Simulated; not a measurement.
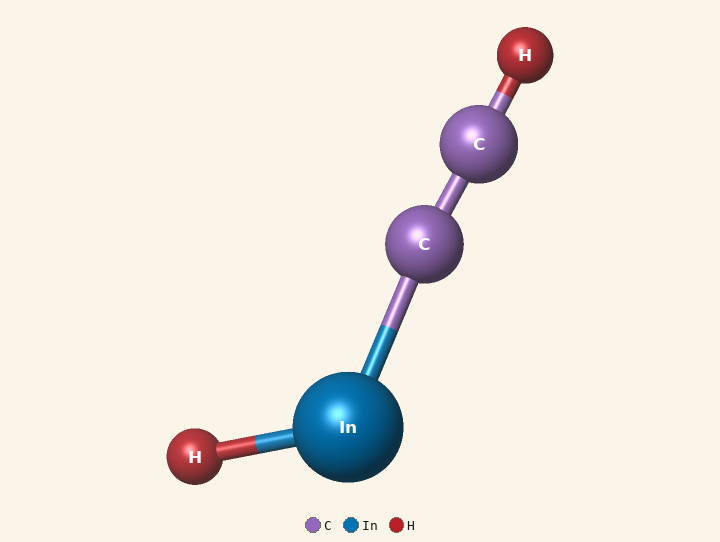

Charge 0, doublet. The computed structure is the end point of a PBE0-D4/def2-TZVP optimisation. No frequency run is at hand to confirm it as a minimum. Properties computed with UHF-CCSD(T), frozen core/def2-TZVPP, core potentials on In.

Question: Give the T1 diagnostic at this level.

Answer: 0.018.

Question: Estimate the ⟨S²⟩ of the determinant.

Answer: 0.761.

The CCSD(T)/def2-TZVPP run behind this (5 atoms in its input) took 67 s (wall time) on 2 threads of Arm Neoverse V2. The host was shared with other jobs. The program was a development build.
